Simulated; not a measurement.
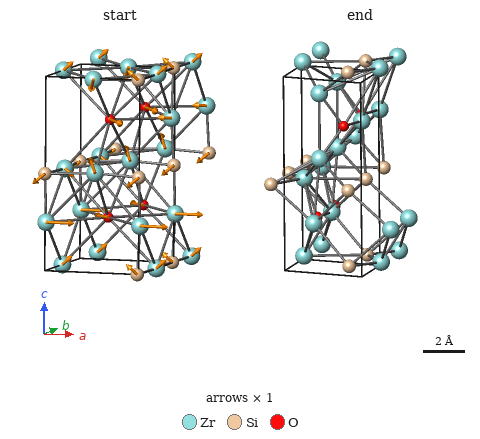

The structure of solid Zr₃SiO (a generated structure, set up in P1) (coarse preliminary run) before (left) and after (right) a relaxation, at one scale. The orange arrows give the displacements (the part carried along by the change of the cell is left out), at their true length.

A ball-and-stick model of the cell of the calculation, repeated 1 × 2 × 1 with one cell outlined, seen slightly off an axis.

Method: DFT PBE, scalar-relativistic, plane waves, PAW.

The input:
```yaml
crystal:
  lattice:
    - [-4.9465713978, -0.0134942319, -0.0631753295]
    - [-0.0631753295, -0.0408854704, -4.9050815591]
    - [-0.0269884639, -9.7272400871, -0.0817709408]
  atoms:
    - { symbol: Zr, position: [0.5283380911, 1.0011826244, 0.512368371] }
    - { symbol: Zr, position: [0.4975576378, 1.0212641148, 0.9922267407] }
    - { symbol: Zr, position: [0.9737324665, 0.979812127, 0.7427758954] }
    - { symbol: Zr, position: [1.006757532, 1.0117446994, 0.2488852046] }
    - { symbol: Zr, position: [1.0035852679, 0.4928091411, 1.0004778499] }
    - { symbol: Zr, position: [1.0157144563, 0.5176333037, 0.493708738] }
    - { symbol: Si, position: [0.9764500529, 1.0213594931, 0.9983141311] }
    - { symbol: Si, position: [0.998056591, 0.993280145, 0.499542484] }
    - { symbol: O, position: [0.5078261416, 0.4778464924, 0.7578931359] }
    - { symbol: O, position: [0.4919817629, 0.4830678592, 0.2538074493] }
basis:
  ecutwfc: 420
kpoints:
  mp_grid: { grid: [4, 4, 2] }
hamiltonian:
  xc: pbe
scf:
  occupations: { method: gaussian, width: 0.2 }
  lower_state_search: "off"
output:
  forces: true
  stress: true
  eigenvalues: true
relax:
  adjacent_minimum: "off"
  f_tol: 0.025
  max_steps: 60
  cell: { stress_tol: 0.25 }
```

Launched with:
```bash
dft run input.yaml --threads 1 --pin off --max-ram 2560MiB --backend cpu --events-out ev --progress --plain --runs-dir out
```

> What changed between the two?

The run was cut off at its time limit before the relaxation converged, so the last structure is only a point on the way. Zr4 moves most relative to the cell: 1.53 Å roughly along +a. Largest moves by element: Zr 1.53 Å, O 1.48 Å, Si 0.85 Å. Cell: a 4.947 → 4.434 Å (−10.4 %), b 4.906 → 4.773 Å (−2.7 %), c 9.728 → 9.714 Å (−0.1 %), α 89.0° → 90.3°, β 89.7° → 90.7°, γ 88.5° → 109.4°. Volume −17.8 %. Among the contacts that change: Zr4–O10 3.396 → 6.064 Å, Zr4–Si8 5.487 → 2.990 Å, Zr5–Si7 5.525 → 3.156 Å, Zr6–Si8 5.446 → 3.093 Å. New near contacts form: Zr1–Zr2 (4.67 → 3.27 Å), Zr1–Zr6 (another periodic image) (3.54 → 2.88 Å). Near contacts open: Zr1–Zr4 (3.48 → 5.41 Å), Zr1–Zr6 (3.34 → 5.13 Å). Among the angles between lasting bonds that change: Zr2–Si7–Zr2 177.3° → 108.5°, Zr1–Si8–Zr1 173.9° → 107.4°, Zr1–Si8–Zr4 93.8° → 148.4°. The space group stays P1 (No. 1). The energy falls by 1652 meV per atom in 18 geometry steps. The largest force component goes from 3.2 to 0.83 eV/Å. The pressure goes from 1.79 to 0.53 GPa. The run took 9.6 min on 1 thread of Arm Neoverse V1, with other jobs on the host, peak memory 0.63 GiB.
